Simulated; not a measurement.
Run report: GeSi₁₇N₂₄ (charge +1), geometry relaxation (part 1 of 2)

The run: geometry relaxation of GeSi₁₇N₂₄ (defect cell, 42 atoms in the cell, total charge +1). Method and program: DFT, PBEsol, PAW, plane waves.

Figures and captions count atoms from 1; the log counts them from 0 in places.

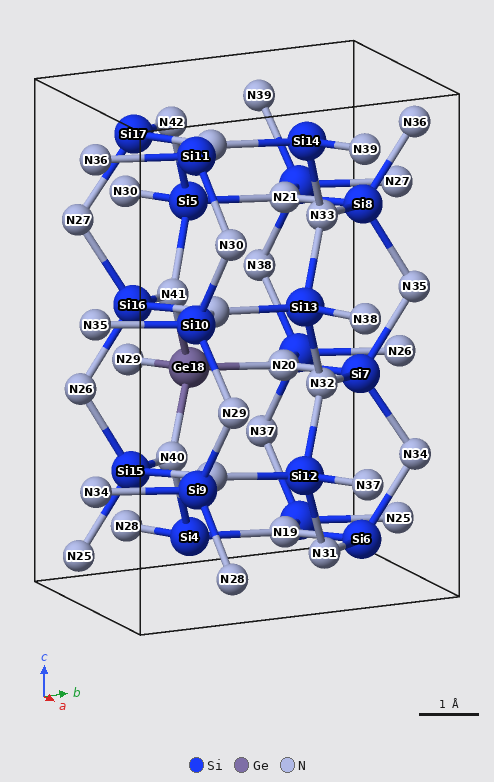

The input geometry (ball-and-stick view of the cell of the calculation, seen slightly off an axis; atoms are numbered from 1 in the order of the input). Near neighbours in the crystal (not all of them lie inside the picture): Si has 4 N at 1.68 to 1.79 Å; Ge has 4 N at 1.68 to 1.75 Å; N has 3 Si at 1.68 to 1.79 Å; N has 1 Ge at 1.68 to 1.75 Å and 2 Si at 1.70 to 1.79 Å.

## The input
```yaml
crystal:
  lattice:
    - [7.624715, 0.000000, 0.000000]
    - [-3.812357, 6.603197, 0.000000]
    - [0.000000, 0.000000, 8.731299]
  atoms:
    - { symbol: Si, position: [0.174626, 0.772110, 0.081335] }
    - { symbol: Si, position: [0.170544, 0.770418, 0.414447] }
    - { symbol: Si, position: [0.173169, 0.770055, 0.749104] }
    - { symbol: Si, position: [0.234055, 0.408642, 0.082932] }
    - { symbol: Si, position: [0.231860, 0.405309, 0.750585] }
    - { symbol: Si, position: [0.593749, 0.828713, 0.083941] }
    - { symbol: Si, position: [0.589753, 0.826092, 0.413537] }
    - { symbol: Si, position: [0.599958, 0.830760, 0.751800] }
    - { symbol: Si, position: [0.829795, 0.235982, 0.252060] }
    - { symbol: Si, position: [0.821460, 0.233564, 0.580171] }
    - { symbol: Si, position: [0.826005, 0.233070, 0.916430] }
    - { symbol: Si, position: [0.765820, 0.592108, 0.246958] }
    - { symbol: Si, position: [0.763706, 0.594528, 0.581970] }
    - { symbol: Si, position: [0.771539, 0.597673, 0.912666] }
    - { symbol: Si, position: [0.405132, 0.167662, 0.250692] }
    - { symbol: Si, position: [0.408874, 0.172494, 0.581303] }
    - { symbol: Si, position: [0.405848, 0.176777, 0.919920] }
    - { symbol: Ge, position: [0.232136, 0.407144, 0.419548], spin: 0.2 }
    - { symbol: N, position: [0.337515, 0.672581, 0.083506] }
    - { symbol: N, position: [0.333753, 0.669786, 0.414872], spin: 0.2 }
    - { symbol: N, position: [0.337034, 0.672426, 0.748975] }
    - { symbol: N, position: [0.667929, 0.333041, 0.254098] }
    - { symbol: N, position: [0.671295, 0.338792, 0.581986] }
    - { symbol: N, position: [0.669871, 0.330977, 0.913964] }
    - { symbol: N, position: [0.327577, 0.029634, 0.083354] }
    - { symbol: N, position: [0.336549, 0.032411, 0.416226] }
    - { symbol: N, position: [0.323747, 0.027796, 0.751969] }
    - { symbol: N, position: [0.969637, 0.298447, 0.084464] }
    - { symbol: N, position: [0.969857, 0.302531, 0.415189], spin: 0.2 }
    - { symbol: N, position: [0.965061, 0.295876, 0.749798] }
    - { symbol: N, position: [0.706421, 0.674389, 0.080698] }
    - { symbol: N, position: [0.701034, 0.667936, 0.418119] }
    - { symbol: N, position: [0.700744, 0.668693, 0.752360] }
    - { symbol: N, position: [0.672597, 0.969615, 0.251531] }
    - { symbol: N, position: [0.667675, 0.968871, 0.584195] }
    - { symbol: N, position: [0.668515, 0.969372, 0.912474] }
    - { symbol: N, position: [0.031072, 0.702023, 0.248947] }
    - { symbol: N, position: [0.025739, 0.696327, 0.579097] }
    - { symbol: N, position: [0.026501, 0.694752, 0.916799] }
    - { symbol: N, position: [0.298682, 0.330786, 0.253523], spin: 0.2 }
    - { symbol: N, position: [0.302291, 0.332670, 0.578173], spin: 0.2 }
    - { symbol: N, position: [0.299785, 0.329361, 0.920449] }
  symmetry: { detect: false }
kpoints:
  mp_grid: { grid: [1, 1, 1], shift: [0.25, 0.25, 0.25] }
hamiltonian:
  xc: pbesol
total_charge: 1
magnetization:
  spin_polarized: true
scf:
  occupations: { method: fermi_dirac, width: 0.01 }
relax:
  f_tol: 0.03
  max_steps: 80
  escape_saddle: false
  adjacent_minimum: "off"
output:
  forces: true
  eigenvalues: true
  populations: true
  charged_corrections: { epsilon: 8 }
```

Machine: 8 threads of Intel Xeon @ 2.50GHz, 18 GiB of memory available, shared host.

Command:
```bash
dft run in.yaml --threads 8 --pin off --max-ram 17100MiB --runs-dir r --events-out ev --progress --plain
```

## Output
```
Pseudopotentials: kind: paw
Functional definition: PBEsol
  exchange = pbesol_x
  correlation = pbesol_c
Crystal: 42 atoms, lattice volume = 439.599 Å³
Basis set: ecut = 420 eV, 8663 PW (Γ), exchange–correlation on 108×108×120 points (8 copies of the dense FFT grid, shifted against one another)
Bands: 143, of which v1, the nominal top of the filled ones, is band 101 counted from 1 (100 counted from 0)
Symmetry: 1 space group operations
k-points: 1
Non-local potential: Si, projectors of the file, l = 0: 2, l = 1: 2, l = 2: 2
Non-local potential: Ge, projectors of the file, l = 0: 2, l = 1: 2, l = 2: 3, l = 3: 1
Non-local potential: N, projectors of the file, l = 0: 2, l = 1: 2, l = 2: 1
PAW form: soft (Blöchl's): semilocal exchange-correlation on the pseudo side does not see the compensation charge
PAW frozen core: Si, regenerated for the run's functional, and the local potential with it (the file was generated under x = pbe(κ = 0.804, μ = 0.2195149727645171), c = pbe(β = 0.06672455060314922))
PAW frozen core: Ge, regenerated for the run's functional, and the local potential with it (the file was generated under x = pbe(κ = 0.804, μ = 0.2195149727645171), c = pbe(β = 0.06672455060314922))
PAW frozen core: N, regenerated for the run's functional, and the local potential with it (the file was generated under x = pbe(κ = 0.804, μ = 0.2195149727645171), c = pbe(β = 0.06672455060314922))
PAW one-centre angular grid: Si, 110 points (default); XC on 64 Gauss nodes
PAW one-centre angular grid: Ge, 590 points (default); XC on 64 Gauss nodes
PAW one-centre angular grid: N, 110 points (default); XC on 64 Gauss nodes
Initial density: superposition of atomic densities (chi_scale 0.1, normalization cell, long waves kept (reshape's long-wave potential 0.15 eV rms))
Starting moments: Σ|m| = 1 μB on 5 of 42 sites
Initial wavefunctions: pseudopotential atomic-orbital guess
Functional: x = pbesol(κ = 0.804, μ = 0.12345679012345678), c = pbesol(β = 0.046)
SCF iter   1: F=—  HF=-23990.547128 eV  |F-HF|=—  |Δ(HF+E_count)|=         —  Δρ=7.68e-2 (↑7.45e-2 ↓7.68e-2)  dr2=1.05e2  dr2_m=1.65e-1  M=0.484 μB ∫|m|=0.578 μB  β_m=0.30  ethr=3.10e-3  ⟨swp⟩=6.0  Hψ=1190  notcnv=0  defer=52
preconditioner: auto → Kerker (q_TF=auto, 2.395 Å⁻¹)  [metal: Δε(μ)=0.020 eV  Ē_g=15.306 eV  σ=0.010 eV  W_gap=0.46  n_scr=108 (ndim 8)  ℏωp=24.5 eV  f_vac=0.012  D(μ)=44.68/eV (n_scr^D=562)]
spin=Collinear: Kerker preconditioning applied to the charge; magnetization (m = ρ↑ − ρ↓) channel mixes plain (no charge-response kernel on spin).
SCF iter   2: F=—  HF=-23968.582577 eV  |F-HF|=—  |Δ(HF+E_count)|=    2.20e1  Δρ=4.44e-2 (↑4.37e-2 ↓4.44e-2)  dr2=3.66e1  dr2_m=9.39e-2  M=0.796 μB ∫|m|=0.854 μB  β_m=0.30  ethr=3.10e-3  ⟨swp⟩=3.0  Hψ=546  notcnv=0  defer=66
preconditioner: auto → Resta (q_TF=auto, 2.395 Å⁻¹)  ε∞=3.7  [insulator: Δε(μ)=0.028 eV  Ē_g=14.798 eV  σ=0.010 eV  W_gap=0.59  n_scr=108 (ndim 8)  ℏωp=24.5 eV  f_vac=0.009  D(μ)=41.25/eV (n_scr^D=526)  ε∞_Penn≈3.7]
spin=Collinear: Resta preconditioning applied to the charge; magnetization (m = ρ↑ − ρ↓) channel mixes plain (no charge-response kernel on spin).
SCF iter   3: F=—  HF=-23958.174905 eV  |F-HF|=—  |Δ(HF+E_count)|=    1.04e1  Δρ=2.04e-2 (↑1.77e-2 ↓2.04e-2)  dr2=3.76e0  dr2_m=1.12e-1  M=0.973 μB ∫|m|=1.023 μB  β_m=0.30  ethr=3.10e-3  ⟨swp⟩=3.0  Hψ=776  notcnv=0  defer=68
SCF iter   4: F=—  HF=-23957.790381 eV  |F-HF|=—  |Δ(HF+E_count)|=   3.85e-1  Δρ=1.58e-2 (↑1.18e-2 ↓1.58e-2)  dr2=2.43e0  dr2_m=1.05e-1  M=0.926 μB ∫|m|=0.995 μB  β_m=0.30  ethr=1.87e-3  ⟨swp⟩=1.5  Hψ=226  notcnv=0  defer=68
SCF iter   5: F=—  HF=-23957.498006 eV  |F-HF|=—  |Δ(HF+E_count)|=   2.92e-1  Δρ=4.17e-3 (↑4.17e-3 ↓4.08e-3)  dr2=2.66e-1  dr2_m=1.37e-2  M=0.999 μB ∫|m|=1.039 μB  β_m=0.30  ethr=1.21e-3  ⟨swp⟩=3.0  Hψ=238  notcnv=0  defer=68
SCF iter   6: F=—  HF=-23957.496801 eV  |F-HF|=—  |Δ(HF+E_count)|=   1.20e-3  Δρ=2.69e-3 (↑2.69e-3 ↓2.27e-3)  dr2=7.12e-2  dr2_m=1.15e-2  M=1.000 μB ∫|m|=1.047 μB  β_m=0.30  ethr=1.32e-4  ⟨swp⟩=2.5  Hψ=349  notcnv=0  defer=68
SCF iter   7: F=—  HF=-23957.509844 eV  |F-HF|=—  |Δ(HF+E_count)|=   1.30e-2  Δρ=1.94e-3 (↑1.94e-3 ↓1.90e-3)  dr2=2.75e-2  dr2_m=8.82e-3  M=1.000 μB ∫|m|=1.055 μB  β_m=0.30  ethr=3.54e-5  ⟨swp⟩=2.5  Hψ=295  notcnv=0  defer=68
SCF iter   8: F=—  HF=-23957.522943 eV  |F-HF|=—  |Δ(HF+E_count)|=   1.31e-2  Δρ=1.55e-3 (↑1.24e-3 ↓1.55e-3)  dr2=9.37e-3  dr2_m=5.97e-3  M=1.000 μB ∫|m|=1.059 μB  β_m=0.30  ethr=1.37e-5  ⟨swp⟩=3.0  Hψ=276  notcnv=0  defer=68
Mixer restart at iter 8: flushing history
spin-set hold released at iteration 8 (site moments contracting): the magnetisation degrees of freedom join the quasi-Newton model from the next iteration; the mixer history was flushed
SCF iter   9: F=—  HF=-23957.525743 eV  |F-HF|=—  |Δ(HF+E_count)|=   2.80e-3  Δρ=9.82e-4 (↑9.82e-4 ↓9.44e-4)  dr2=5.32e-3  dr2_m=2.69e-3  M=1.000 μB ∫|m|=1.062 μB  β_m=0.51  ethr=4.66e-6  ⟨swp⟩=1.5  Hψ=294  notcnv=0  defer=68
SCF iter  10: F=—  HF=-23957.531057 eV  |F-HF|=—  |Δ(HF+E_count)|=   5.31e-3  Δρ=2.30e-3 (↑5.45e-4 ↓2.30e-3)  dr2=4.23e-2  dr2_m=6.23e-3  M=1.000 μB ∫|m|=1.069 μB  β_m=0.28  ethr=2.65e-6  ⟨swp⟩=2.0  Hψ=384  notcnv=0  defer=68  recentre
SCF iter  11: F=—  HF=-23957.530404 eV  |F-HF|=—  |Δ(HF+E_count)|=   6.53e-4  Δρ=5.16e-4 (↑4.64e-4 ↓5.16e-4)  dr2=1.91e-3  dr2_m=6.70e-4  M=1.000 μB ∫|m|=1.068 μB  β_m=0.39  ethr=2.65e-6  ⟨swp⟩=2.0  Hψ=305  notcnv=0  defer=68
SCF iter  12: F=—  HF=-23957.532894 eV  |F-HF|=—  |Δ(HF+E_count)|=   2.49e-3  Δρ=1.18e-4 (↑1.18e-4 ↓1.02e-4)  dr2=2.03e-4  dr2_m=2.03e-5  M=1.000 μB ∫|m|=1.075 μB  β_m=0.58  ethr=9.50e-7  ⟨swp⟩=3.0  Hψ=408  notcnv=0  defer=68
SCF iter  13: F=—  HF=-23957.533173 eV  |F-HF|=—  |Δ(HF+E_count)|=   2.79e-4  Δρ=1.30e-4 (↑5.65e-5 ↓1.30e-4)  dr2=1.44e-4  dr2_m=2.01e-5  M=1.000 μB ∫|m|=1.075 μB  β_m=0.62  ethr=1.01e-7  ⟨swp⟩=2.0  Hψ=337  notcnv=0  defer=68
SCF iter  14: F=—  HF=-23957.533237 eV  |F-HF|=—  |Δ(HF+E_count)|=   6.33e-5  Δρ=9.03e-5 (↑2.29e-5 ↓9.03e-5)  dr2=7.65e-5  dr2_m=8.20e-6  M=1.000 μB ∫|m|=1.075 μB  β_m=0.60  ethr=7.14e-8  ⟨swp⟩=2.0  Hψ=333  notcnv=0  defer=68
SCF iter  15: F=—  HF=-23957.533243 eV  |F-HF|=—  |Δ(HF+E_count)|=   6.91e-6  Δρ=4.06e-5 (↑1.05e-5 ↓4.06e-5)  dr2=1.26e-5  dr2_m=2.06e-6  M=1.000 μB ∫|m|=1.075 μB  β_m=0.70  ethr=1.12e-8  ⟨swp⟩=18.0  Hψ=1729  notcnv=0
SCF iter  16: F=-23957.533245 eV  HF=-23957.533245 eV  |F-HF|=2.15e-7  |Δ(HF+E_count)|=   1.33e-6  Δρ=7.31e-6 (↑3.97e-6 ↓7.31e-6)  dr2=5.38e-7  dr2_m=5.15e-8  M=1.000 μB ∫|m|=1.074 μB  ethr=6.28e-9  ⟨swp⟩=5.0  Hψ=873  notcnv=0
SCF 1 converged in 16 iterations: F = -23957.533245 eV  dr2 = 5.38e-7
  greatest PAW one-centre occupation: 0.999 electrons in one spin orbital (limit 2), on the Ge atom at site 17 (counted from 0), in its partial waves of l = 2
relax step   1: F+E_penalty+E_count = -23957.53324454 eV  Δ(F+E_penalty+E_count) = +0.000e0 eV  max|allowed force component| = 5.059e0 eV/Å  Δτ_max = 0.0000 Å  (16 SCF iters, dr2 threshold 2.25e-5 eV, accepted)
Initial density: handed on by an earlier stage of this run
Starting moments: Σ|m| = 1 μB on 5 of 42 sites; this step starts from the density that it was given
Initial wavefunctions: those handed on with the density
iter 1 solved again at ethr=1.37e-4 eV; its pass at ethr=3.10e-3 eV (dr2=2.76e-1 eV) is discarded
SCF iter   1: F=—  HF=-23958.572290 eV  |F-HF|=—  |Δ(HF+E_count)|=         —  Δρ=4.11e-3 (↑3.32e-3 ↓4.11e-3)  dr2=2.80e-1  dr2_m=4.65e-3  M=1.000 μB ∫|m|=1.076 μB  β_m=0.30  ethr=1.37e-4  ⟨swp⟩=1.0  Hψ=932  notcnv=0  defer=68
preconditioner: auto → Resta (q_TF=auto, 2.395 Å⁻¹)  ε∞=3.8  [insulator: Δε(μ)=0.129 eV  Ē_g=14.995 eV  σ=0.010 eV  W_gap=1.00  n_scr=108 (ndim 8)  ℏωp=25.1 eV  f_vac=0.038  D(μ)=0.32/eV (n_scr^D=0)  ε∞_Penn≈3.8]
spin=Collinear: Resta preconditioning applied to the charge; magnetization (m = ρ↑ − ρ↓) channel mixes plain (no charge-response kernel on spin).
relax step   2: F+E_penalty+E_count = -23958.49153637 eV  Δ(F+E_penalty+E_count) = -9.583e-1 eV  max|allowed force component| = 2.458e0 eV/Å  Δτ_max = 0.0667 Å  (10 SCF iters, dr2 threshold 1.00e-4 eV, accepted)
preconditioner: auto → Resta (q_TF=auto, 2.395 Å⁻¹)  ε∞=3.8  [insulator: Δε(μ)=0.131 eV  Ē_g=15.006 eV  σ=0.010 eV  W_gap=1.00  n_scr=108 (ndim 8)  ℏωp=25.1 eV  f_vac=0.037  D(μ)=0.28/eV (n_scr^D=0)  ε∞_Penn≈3.8]
spin=Collinear: Resta preconditioning applied to the charge; magnetization (m = ρ↑ − ρ↓) channel mixes plain (no charge-response kernel on spin).
relax step   3: F+E_penalty+E_count = -23958.90385944 eV  Δ(F+E_penalty+E_count) = -4.123e-1 eV  max|allowed force component| = 1.495e-1 eV/Å  Δτ_max = 0.0648 Å  (9 SCF iters, dr2 threshold 1.00e-4 eV, accepted)
preconditioner: auto → Resta (q_TF=auto, 2.395 Å⁻¹)  ε∞=3.8  [insulator: Δε(μ)=0.135 eV  Ē_g=15.003 eV  σ=0.010 eV  W_gap=1.00  n_scr=108 (ndim 8)  ℏωp=25.1 eV  f_vac=0.037  D(μ)=0.24/eV (n_scr^D=0)  ε∞_Penn≈3.8]
spin=Collinear: Resta preconditioning applied to the charge; magnetization (m = ρ↑ − ρ↓) channel mixes plain (no charge-response kernel on spin).
iter 8 did not close the SCF: its close was put off for a magnetic moment that had not settled (scf_convergence_deferred on its scf_iter line)
SCF iter   8: F=-23958.909423 eV  HF=-23958.909423 eV  |F-HF|=1.02e-7  |Δ(HF+E_count)|=   4.42e-7  Δρ=7.28e-6 (↑4.23e-6 ↓7.28e-6)  dr2=5.63e-7  dr2_m=4.28e-8  M=1.000 μB ∫|m|=1.073 μB  β_m=0.63  ethr=6.95e-10  ⟨swp⟩=12.5  Hψ=1351  notcnv=0
iter 9 did not close the SCF: its close was put off for a magnetic moment that had not settled (scf_convergence_deferred on its scf_iter line)
SCF iter   9: F=-23958.909424 eV  HF=-23958.909424 eV  |F-HF|=7.29e-8  |Δ(HF+E_count)|=   1.92e-7  Δρ=3.76e-6 (↑2.04e-6 ↓3.76e-6)  dr2=1.59e-7  dr2_m=7.07e-9  M=1.000 μB ∫|m|=1.073 μB  β_m=0.56  ethr=2.80e-10  ⟨swp⟩=2.0  Hψ=653  notcnv=0
SCF iter  10: F=-23958.909424 eV  HF=-23958.909424 eV  |F-HF|=1.20e-8  |Δ(HF+E_count)|=   1.69e-8  Δρ=1.87e-6 (↑8.34e-7 ↓1.87e-6)  dr2=3.80e-8  dr2_m=2.28e-9  M=1.000 μB ∫|m|=1.073 μB  ethr=7.89e-11  ⟨swp⟩=1.0  Hψ=638  notcnv=0
SCF 4 converged in 10 iterations: F = -23958.909424 eV  dr2 = 3.80e-8
relax step   4: F+E_penalty+E_count = -23958.90942358 eV  Δ(F+E_penalty+E_count) = -5.564e-3 eV  max|allowed force component| = 4.673e-2 eV/Å  Δτ_max = 0.0198 Å  (10 SCF iters, dr2 threshold 1.40e-6 eV, accepted)
SCF iter   1: F=—  HF=-23958.910232 eV  |F-HF|=—  |Δ(HF+E_count)|=         —  Δρ=4.27e-4 (↑2.03e-4 ↓4.27e-4)  dr2=1.62e-3  dr2_m=1.43e-4  M=1.000 μB ∫|m|=1.074 μB  β_m=0.30  ethr=3.85e-6  ⟨swp⟩=3.0  Hψ=562  notcnv=0  defer=72
preconditioner: auto → Resta (q_TF=auto, 2.395 Å⁻¹)  ε∞=3.8  [insulator: Δε(μ)=0.135 eV  Ē_g=15.003 eV  σ=0.010 eV  W_gap=1.00  n_scr=108 (ndim 8)  ℏωp=25.1 eV  f_vac=0.037  D(μ)=0.23/eV (n_scr^D=0)  ε∞_Penn≈3.8]
spin=Collinear: Resta preconditioning applied to the charge; magnetization (m = ρ↑ − ρ↓) channel mixes plain (no charge-response kernel on spin).
SCF iter   2: F=—  HF=-23958.910228 eV  |F-HF|=—  |Δ(HF+E_count)|=   4.56e-6  Δρ=6.53e-4 (↑1.57e-4 ↓6.53e-4)  dr2=4.51e-3  dr2_m=3.48e-4  M=1.000 μB ∫|m|=1.074 μB  β_m=0.23  ethr=8.07e-7  ⟨swp⟩=1.5  Hψ=331  notcnv=0  defer=72  recentre
SCF iter   3: F=—  HF=-23958.910096 eV  |F-HF|=—  |Δ(HF+E_count)|=   1.32e-4  Δρ=2.55e-4 (↑1.35e-4 ↓2.55e-4)  dr2=5.86e-4  dr2_m=5.08e-5  M=1.000 μB ∫|m|=1.073 μB  β_m=0.19  ethr=8.07e-7  ⟨swp⟩=1.0  Hψ=214  notcnv=0  defer=72
SCF iter   4: F=—  HF=-23958.910006 eV  |F-HF|=—  |Δ(HF+E_count)|=   8.95e-5  Δρ=6.88e-5 (↑6.62e-5 ↓6.88e-5)  dr2=5.44e-5  dr2_m=1.57e-6  M=1.000 μB ∫|m|=1.073 μB  β_m=0.31  ethr=2.91e-7  ⟨swp⟩=1.5  Hψ=279  notcnv=0  defer=72
SCF iter   5: F=—  HF=-23958.909808 eV  |F-HF|=—  |Δ(HF+E_count)|=   1.98e-4  Δρ=3.85e-5 (↑1.59e-5 ↓3.85e-5)  dr2=1.43e-5  dr2_m=1.52e-6  M=1.000 μB ∫|m|=1.073 μB  β_m=0.40  ethr=2.71e-8  ⟨swp⟩=2.5  Hψ=385  notcnv=0  defer=72
SCF iter   6: F=—  HF=-23958.909808 eV  |F-HF|=—  |Δ(HF+E_count)|=   4.00e-7  Δρ=1.29e-5 (↑7.79e-6 ↓1.29e-5)  dr2=1.71e-6  dr2_m=9.65e-8  M=1.000 μB ∫|m|=1.073 μB  β_m=0.53  ethr=7.10e-9  ⟨swp⟩=1.0  Hψ=214  notcnv=0  defer=72
iter 7 did not close the SCF: its close was put off for a magnetic moment that had not settled (scf_convergence_deferred on its scf_iter line)
SCF iter   7: F=-23958.909808 eV  HF=-23958.909808 eV  |F-HF|=5.09e-11  |Δ(HF+E_count)|=   2.54e-9  Δρ=2.47e-6 (↑1.92e-6 ↓2.47e-6)  dr2=6.96e-8  dr2_m=3.53e-9  M=1.000 μB ∫|m|=1.073 μB  β_m=0.56  ethr=4.98e-11  ⟨swp⟩=10.0  Hψ=1456  notcnv=0
iter 8 did not close the SCF: its close was put off for a magnetic moment that had not settled (scf_convergence_deferred on its scf_iter line)
SCF iter   8: F=-23958.909808 eV  HF=-23958.909808 eV  |F-HF|=3.29e-9  |Δ(HF+E_count)|=   1.66e-8  Δρ=1.04e-6 (↑8.28e-7 ↓1.04e-6)  dr2=1.38e-8  dr2_m=5.78e-10  M=1.000 μB ∫|m|=1.073 μB  β_m=0.62  ethr=3.46e-11  ⟨swp⟩=2.0  Hψ=681  notcnv=0
SCF iter   9: F=-23958.909808 eV  HF=-23958.909808 eV  |F-HF|=1.19e-9  |Δ(HF+E_count)|=   7.58e-9  Δρ=5.32e-7 (↑3.27e-7 ↓5.32e-7)  dr2=3.47e-9  dr2_m=1.05e-10  M=1.000 μB ∫|m|=1.073 μB  ethr=6.85e-12  ⟨swp⟩=1.0  Hψ=655  notcnv=0
SCF 5 converged in 9 iterations: F = -23958.909808 eV  dr2 = 3.47e-9
relax step   5: F+E_penalty+E_count = -23958.90980760 eV  Δ(F+E_penalty+E_count) = -3.840e-4 eV  max|allowed force component| = 1.287e-2 eV/Å  Δτ_max = 0.0048 Å  (9 SCF iters, accepted)
```
